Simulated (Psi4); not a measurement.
**Geometry relaxation, with input and output: SiCl2 (part 1 of 3)**

The run: geometry relaxation of SiCl2, SMILES Cl[Si]Cl. Method and program: PBE/def2-SVPD, RKS (Psi4 1.11).

The geometry comes from this level: PBE0-D4/def2-TZVP.

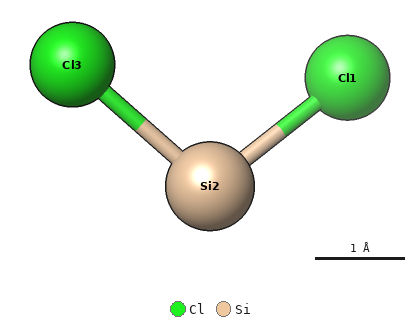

**Figure 1.** The structure as given in the input (ball-and-stick view, seen at a tilt; atoms are numbered from 1 in the order of the input). Bond lengths as drawn: Cl–Si 2.08 Å.

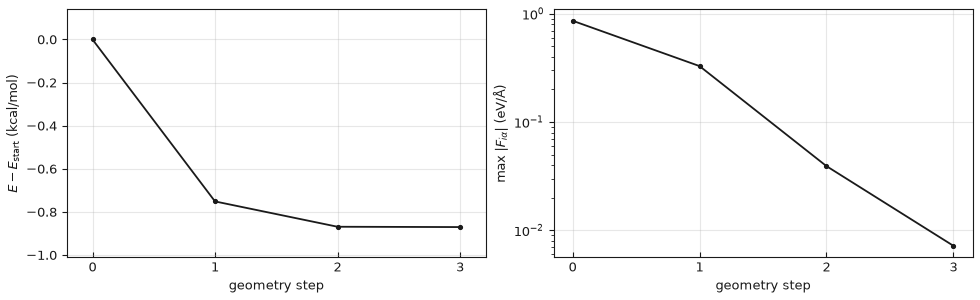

**Figure 2.** Progress of the relaxation, step by step (steps are counted from 0).

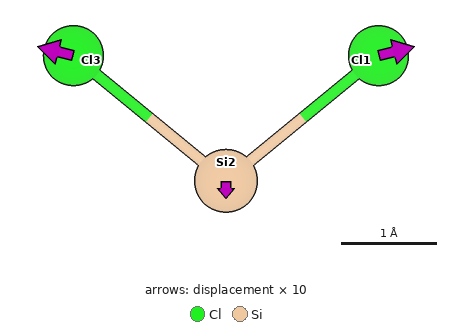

**Figure 3.** The starting structure with the displacements as pink arrows, magnified 10 times (ball-and-stick view, seen on its broad side). The two geometries are laid on each other by the best rigid fit. The energy falls by 0.87 kcal/mol in 3 geometry steps. The largest force component goes from 0.86 to 0.0072 eV/Å. The largest moves after the best rigid fit, 0.040 Å, are those of Cl1 and Cl3. Largest moves by element: Cl 0.040 Å, Si 0.020 Å. Among the contacts that change: Cl1–Si2 2.077 → 2.126 Å. (Atoms are counted from 1 in the order of the input.)

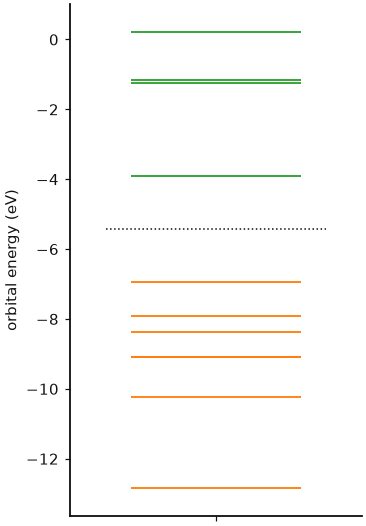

**Figure 4.** Orbital energies near the frontier; the dotted line parts filled from empty levels, and levels within 0.02 eV of each other stand side by side. Highest filled −6.95 eV, lowest empty −3.92 eV, 3.03 eV apart.

These pictures come from the run below.

The input (job.in):
```
memory 1.6 GB

molecule {
  Cl     0.293800     1.603800     0.338000
  Si    -0.770100    -0.010400    -0.422000
  Cl     0.476300    -1.593400     0.084000
  symmetry c1
}

set {
  basis def2-SVPD
}

result, w = optimize('pbe', return_wfn=True)
print_variables()
```

Launch command:
```bash
psi4 -i job.in -o job.out -n 1
```

What the program printed:
```
Psi4 1.11 release

gradient() will perform analytic gradient computation.

   => Loading Basis Set <=

    Name: DEF2-SVPD
    Role: ORBITAL
    Keyword: BASIS

         ---------------------------------------------------------
                                   SCF
                              RKS Reference
                        1 Threads,   1525 MiB Core
         ---------------------------------------------------------

  ==> Geometry <==

    Molecular point group: c1
    Full point group: Cs

    Geometry (in Angstrom), charge = 0, multiplicity = 1:

       Center              X                  Y                   Z               Mass
    ------------   -----------------  -----------------  -----------------  -----------------
         CL           0.357194820952     1.610594751074     0.000000000000    34.968852682000
         SI          -0.940850913083    -0.011195038743    -0.000000000000    27.976926534650
         CL           0.395535533537    -1.601638129611    -0.000000000000    34.968852682000

  Running in c1 symmetry.

  Rotational constants: A =      0.48614  B =      0.09343  C =      0.07837 [cm^-1]
  Rotational constants: A =  14573.97015  B =   2800.85030  C =   2349.34852 [MHz]
  Nuclear repulsion =  168.862006344462941

  Charge       = 0
  Multiplicity = 1
  Electrons    = 48
  Nalpha       = 24
  Nbeta        = 24

  ==> Algorithm <==

  SCF Algorithm Type is DF.
  DIIS enabled.
  MOM disabled.
  Fractional occupation disabled.
  Guess Type is SAD.
  Energy threshold   = 1.00e-08
  Density threshold  = 1.00e-08
  Integral threshold = 1.00e-12

  ==> Primary Basis <==

  Basis Set: DEF2-SVPD
    Blend: DEF2-SVPD
    Number of shells: 32
    Number of basis functions: 78
    Number of Cartesian functions: 84
    Spherical Harmonics?: true
    Max angular momentum: 2

  ==> DFT Potential <==

   => LibXC <=

    Version 7.1.2

   => Composite Functional: PBE <=

    PBE GGA Exchange-Correlation Functional

    Deriv               =              1
    GGA                 =           TRUE
    Meta                =          FALSE

    Exchange Hybrid     =          FALSE
    MP2 Hybrid          =          FALSE

   => Exchange Functionals <=

    1.0000     XC_GGA_X_PBE

   => Correlation Functionals <=

    1.0000     XC_GGA_C_PBE

   => LibXC Density Thresholds  <==

    XC_GGA_C_PBE:  1.00E-12
    XC_GGA_X_PBE:  1.00E-15

   => Molecular Quadrature <=

    Radial Scheme          =       TREUTLER
    Pruning Scheme         =           NONE
    Nuclear Scheme         =       TREUTLER

    Blocking Scheme        =         OCTREE
    BS radius alpha        =              1
    Pruning alpha          =              1
    Radial Points          =             75
    Spherical Points       =            302
    Total Points           =          64978
    Total Blocks           =            587
    Max Points             =            256
    Max Functions          =             76
    Weights Tolerance      =       1.00E-15

   => Loading Basis Set <=

    Name: (DEF2-SVPD AUX)
    Role: JKFIT
    Keyword: DF_BASIS_SCF

  ==> Integral Setup <==

  DFHelper Memory: AOs need 0.020 GiB; user supplied 0.994 GiB.
  SCF_SUBTYPE=INCORE selected. In-core MEM_DF algorithm will be used.
  Using in-core AOs.

  ==> MemDFJK: Density-Fitted J/K Matrices <==

    J tasked:                   Yes
    K tasked:                    No
    wK tasked:                   No
    Memory [MiB]:              1018
    Algorithm:                 Core
    Schwarz Cutoff:           1E-12
    Mask sparsity (%):       1.3478
    Fitting Condition:        1E-10

   => Auxiliary Basis Set <=

  Basis Set: (DEF2-SVPD AUX)
    Blend: DEF2-UNIVERSAL-JKFIT
    Number of shells: 114
    Number of basis functions: 384
    Number of Cartesian functions: 465
    Spherical Harmonics?: true
    Max angular momentum: 4

  Cached 100.0% of DFT collocation blocks in 0.123 [GiB].

  Minimum eigenvalue in the overlap matrix is 4.1368367214E-03.
  Reciprocal condition number of the overlap matrix is 7.4525213450E-04.
    Using symmetric orthogonalization.

  ==> Pre-Iterations <==

  SCF Guess: Superposition of Atomic Densities via on-the-fly atomic UHF (no occupation information).

   -------------------------
    Irrep   Nso     Nmo
   -------------------------
     A         78      78
   -------------------------
    Total      78      78
   -------------------------

  ==> Iterations <==

                           Total Energy        Delta E     RMS |[F,P]|

   @DF-RKS iter SAD: -1208.93752097340803   -1.20894e+03   0.00000e+00
   @DF-RKS iter   1: -1209.01404790366337   -7.65269e-02   4.13514e-03 ADIIS/DIIS
   @DF-RKS iter   2: -1208.98098276658880    3.30651e-02   5.03378e-03 ADIIS/DIIS
   @DF-RKS iter   3: -1209.06346047219085   -8.24777e-02   1.16751e-03 ADIIS/DIIS
   @DF-RKS iter   4: -1209.06961167536474   -6.15120e-03   2.52147e-04 ADIIS/DIIS
   @DF-RKS iter   5: -1209.06985259038674   -2.40915e-04   4.15489e-05 DIIS
   @DF-RKS iter   6: -1209.06985996430399   -7.37392e-06   1.47016e-05 DIIS
   @DF-RKS iter   7: -1209.06986076366593   -7.99362e-07   1.11469e-06 DIIS
   @DF-RKS iter   8: -1209.06986076998237   -6.31644e-09   1.57580e-07 DIIS
   @DF-RKS iter   9: -1209.06986077010924   -1.26875e-10   3.06651e-08 DIIS
   @DF-RKS iter  10: -1209.06986077011106   -1.81899e-12   2.31786e-08 DIIS
   @DF-RKS iter  11: -1209.06986077011334   -2.27374e-12   1.28734e-09 DIIS
  Energy and wave function converged.

  ==> Post-Iterations <==

   Electrons on quadrature grid:
      Ntotal   =   47.9999972250 ; deviation = -2.775e-06

    Orbital Energies [Eh]
    ---------------------

    Doubly Occupied:

       1A   -100.666617     2A   -100.666596     3A    -65.488344
       4A     -9.200669     5A     -9.200644     6A     -7.027618
       7A     -7.027607     8A     -7.023772     9A     -7.023759
      10A     -7.021423    11A     -7.021412    12A     -5.134235
      13A     -3.551670    14A     -3.549090    15A     -3.545538
      16A     -0.786493    17A     -0.760829    18A     -0.473986
      19A     -0.381563    20A     -0.340392    21A     -0.339812
      22A     -0.311506    23A     -0.292937    24A     -0.249205

    Virtual:

      25A     -0.138006    26A     -0.036467    27A     -0.030936
      28A      0.008537    29A      0.050631    30A      0.052582
      31A      0.055059    32A      0.058971    33A      0.075734
      34A      0.085906    35A      0.089866    36A      0.105210
      37A      0.105887    38A      0.134740    39A      0.139380
      40A      0.156250    41A      0.188344    42A      0.192497
      43A      0.216933    44A      0.247104    45A      0.249223
      46A      0.254250    47A      0.271454    48A      0.278007
      49A      0.292414    50A      0.304599    51A      0.336943
      52A      0.391343    53A      0.451748    54A      0.534293
      55A      0.545070    56A      0.546564    57A      0.554203
      58A      0.574343    59A      0.597264    60A      0.654520
      61A      0.755724    62A      0.779202    63A      0.871899
      64A      0.883914    65A      0.892175    66A      0.892520
      67A      0.903480    68A      0.909192    69A      0.933991
      70A      0.977143    71A      0.997596    72A      0.998072
      73A      1.018349    74A      1.055221    75A      1.100170
      76A      1.108293    77A      1.398654    78A      1.405402

    Final Occupation by Irrep:
              A
    DOCC [    24 ]
    NA   [    24 ]
    NB   [    24 ]

  @DF-RKS Final Energy: -1209.06986077011334

   => Energetics <=

    Nuclear Repulsion Energy =            168.8620063444629409
    One-Electron Energy =               -2007.3445940329004316
    Two-Electron Energy =                 706.2295837148250257
    DFT Exchange-Correlation Energy =     -76.8168567965007014
    Empirical Dispersion Energy =           0.0000000000000000
    VV10 Nonlocal Energy =                  0.0000000000000000
    Total Energy =                      -1209.0698607701133369

Computation Completed

Properties will be evaluated at   0.000000,   0.000000,   0.000000 [a0]

Properties computed using the SCF density matrix

 Multipole Moments:

 ------------------------------------------------------------------------------------
     Multipole            Electronic (a.u.)      Nuclear  (a.u.)        Total (a.u.)
 ------------------------------------------------------------------------------------

 L = 1.  Multiply by 2.5417464519 to convert [e a0] to [Debye]
 Dipole X            :          0.3826814           -0.7095860           -0.3269047
 Dipole Y            :          0.0047039           -0.0084433           -0.0037393
 Dipole Z            :         -0.0000000           -0.0000000           -0.0000000
 Magnitude           :                                                    0.3269261

 ------------------------------------------------------------------------------------

	total time  =          3 seconds =       0.05 minutes

         ------------------------------------------------------------
                                   SCF GRAD
         ------------------------------------------------------------

  ==> Geometry <==

    Molecular point group: c1
    Full point group: Cs

    Geometry (in Angstrom), charge = 0, multiplicity = 1:

       Center              X                  Y                   Z               Mass
    ------------   -----------------  -----------------  -----------------  -----------------
         CL           0.357194820952     1.610594751074     0.000000000000    34.968852682000
         SI          -0.940850913083    -0.011195038743    -0.000000000000    27.976926534650
         CL           0.395535533537    -1.601638129611    -0.000000000000    34.968852682000

  Nuclear repulsion =  168.862006344462941

  ==> Basis Set <==

  Basis Set: DEF2-SVPD
    Blend: DEF2-SVPD
    Number of shells: 32
    Number of basis functions: 78
    Number of Cartesian functions: 84
    Spherical Harmonics?: true
    Max angular momentum: 2

  ==> DFJKGrad: Density-Fitted SCF Gradients <==

    Gradient:                    1
    J tasked:                  Yes
    K tasked:                   No
    wK tasked:                  No
    Integrals threads:           1
    Memory [MiB]:             1144
    Schwarz Cutoff:          1E-12
    Fitting Condition:       1E-10

   => Auxiliary Basis Set <=

  Basis Set: (DEF2-SVPD AUX)
    Blend: DEF2-UNIVERSAL-JKFIT
    Number of shells: 114
    Number of basis functions: 384
    Number of Cartesian functions: 465
    Spherical Harmonics?: true
    Max angular momentum: 4

   => Molecular Quadrature <=

    Radial Scheme          =       TREUTLER
    Pruning Scheme         =           NONE
    Nuclear Scheme         =       TREUTLER

    Blocking Scheme        =         OCTREE
    BS radius alpha        =              1
    Pruning alpha          =              1
    Radial Points          =             75
    Spherical Points       =            302
    Total Points           =          64978
    Total Blocks           =            587
    Max Points             =            256
    Max Functions          =             76
    Weights Tolerance      =       1.00E-15

  -Total Gradient:
     Atom            X                  Y                   Z
    ------   -----------------  -----------------  -----------------
       1       -0.009314500421    -0.012551692842     0.000000000002
       2        0.019132629531     0.000245473085    -0.000000000003
       3       -0.009596471381     0.012308760204     0.000000000002

	total time  =          0 seconds =       0.00 minutes

    			-----------------------------------------

    			 OPTKING 3.0: for geometry optimizations

    			        with contributions from

    			-----------------------------------------

	                            ===> Fragment 1 <==

	 Z (Atomic Numbers)          Masses                          Geom
	      17.000000            34.968853          0.67500039  3.04358298  0.00000000
	      14.000000            27.976927         -1.77795055 -0.02115556 -0.00000000
	      17.000000            34.968853          0.74745383 -3.02665742 -0.00000000

	 - Coordinate -           - BOHR/RAD -       - ANG/DEG -
	 R(1,2)           =         3.925505           2.077288
	 R(2,3)           =         3.925648           2.077363
	 B(1,2,3)         =         1.767808         101.287962

	        --- Internal Coordinate Step in ANG or DEG, aJ/ANG or AJ/DEG ---
	-------------------------------------------------------------------------------
	           Coordinate      Previous         Force          Change          New
	           ----------      --------        ------          ------        ------
	               R(1,2)       2.07729        0.12907        0.03044       2.10773
	               R(2,3)       2.07736        0.12889        0.03040       2.10776
	             B(1,2,3)     101.28796        0.00015        0.45916     101.74712
	-------------------------------------------------------------------------------

	                                 ==> Convergence Check <==

	Measures of convergence in internal coordinates in au.

	Criteria marked as inactive (o), active & met (*), and active & unmet ( ).
```

The Psi4 run behind this (3 atoms in its input) took 15 s (wall time) on one thread of Intel Xeon Platinum 8259CL (Skylake/Cascade Lake). The host was shared, so the time is rough.
